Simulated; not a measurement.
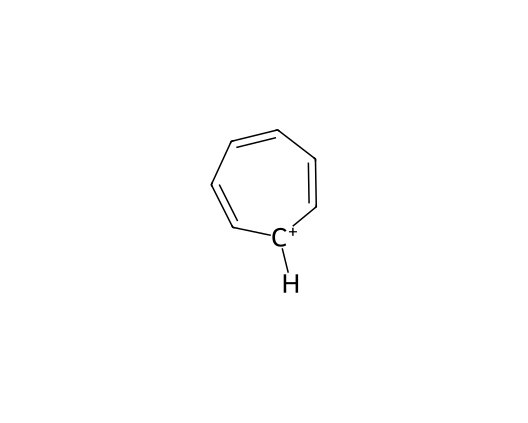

Skeletal drawing of a molecule. Charge +1, singlet.

Give its SMILES.

c1ccc[cH+]cc1

What is the molecular formula?

C7H7, charge +1.

An optimisation with PBE0-D4/def2-TZVP gave a structure of which point group?

D7h.

The parts below concern this one geometry. Atoms keep their numbers from picture to picture. Computed geometry: PBE0-D4/def2-TZVP optimisation.

Shape

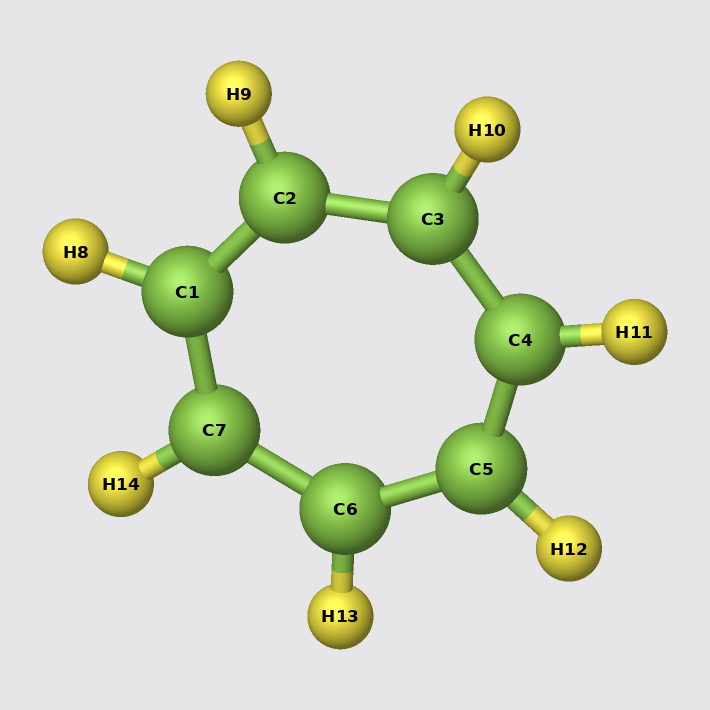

The atoms are numbered.

What are the angles C2–C1–C7, C2–C1–H8?

| angle | degrees |
| --- | --- |
| C2–C1–C7 | 128.6 |
| C2–C1–H8 | 115.7 |

Levels of theory compared

Program: an electronic-structure code.

Compare HOMO energy (eV) at these levels: HSE06 (plane-wave form)-D4/def2-TZVPP; PBE0-D4/def2-QZVPP; PBE0-D4/def2-TZVPP; SPW92 (LDA)/def2-TZVPP; r2SCAN0-D4/def2-TZVPP; revPBE-D4/def2-TZVPP.

```tsv
level	HOMO energy (eV)
HSE06 (plane-wave form)-D4/def2-TZVPP	−13.42
PBE0-D4/def2-QZVPP	−13.80
PBE0-D4/def2-TZVPP	−13.81
SPW92 (LDA)/def2-TZVPP	−13.08
r2SCAN0-D4/def2-TZVPP	−13.93
revPBE-D4/def2-TZVPP	−12.80
```

Thermal motion

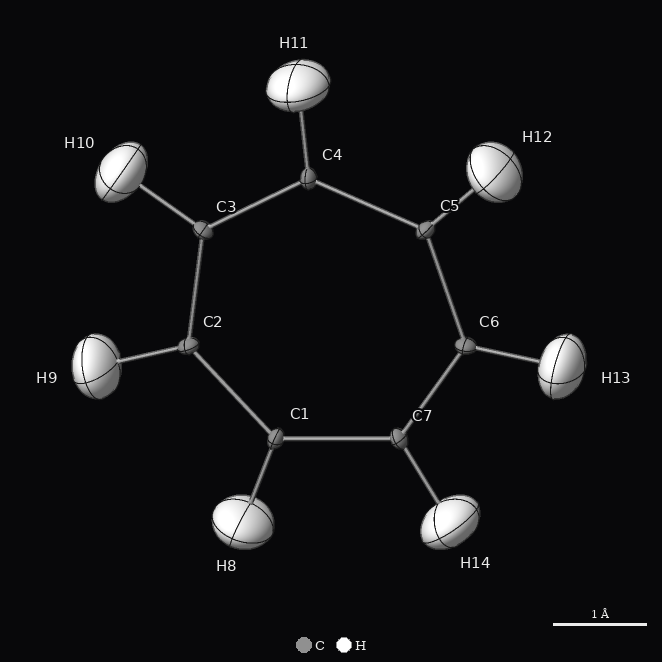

Displacement ellipsoids at the 50 % level, enlarged 2 times, from the internal vibrations of the free molecule (harmonic, no overall translation or rotation; no half-axis is drawn under 0.075 Å). Vibrations computed with RKS PBE0-D4/def2-TZVP. Temperature: 0 K (zero-point motion alone).

Give the displacement parameters, one line for each set of equivalent atoms.

| atom | U_eq (Å²) | rms amplitudes (Å) |
| --- | --- | --- |
| C1, C2, C3, C4… | 0.0015 | 0.029, 0.039, 0.046 |
| H8, H9, H10, H11… | 0.0139 | 0.080, 0.111, 0.151 |

Vibrations

Harmonic vibrations computed with RKS PBE0-D4/def2-TZVP at a stationary point of the same level.

How many vibrational modes are there, and where do they lie?

36 modes: 216, 216, 435, 435, 565, 565, 658, 892, 893, 893, 898, 898, 1023, 1023, 1065, 1065, 1087, 1087, 1256, 1256, 1305, 1305, 1437, 1516, 1516, 1585, 1585, 1646, 1646, 3184, 3184, 3194, 3194, 3204, 3204, 3209 cm⁻¹.

Timing: 8 timed runs behind this (inputs of 14 atoms) needed 1.8 s to 5.2 min of wall time each (median 5.7 s), on 4 threads of Arm Neoverse V2. Of these: revPBE-D4/def2-TZVPP single point, 3.3 s; PBE0-D4/def2-TZVPP single point, 4.2 s; r2SCAN0-D4/def2-TZVPP single point, 7 s; PBE0-D4/def2-QZVPP single point, 12 s; PBE0-D4/def2-TZVP relaxation, 21 s; PBE0-D4/def2-TZVP vibrational analysis, 5.2 min. Launch command: `dft run in.yaml --threads 4 --pin off --events-out ev --progress --plain --max-ram 11315MiB`. The times give a sense of scale, and aren't a controlled comparison. The hosts were shared, and the program was a development build.
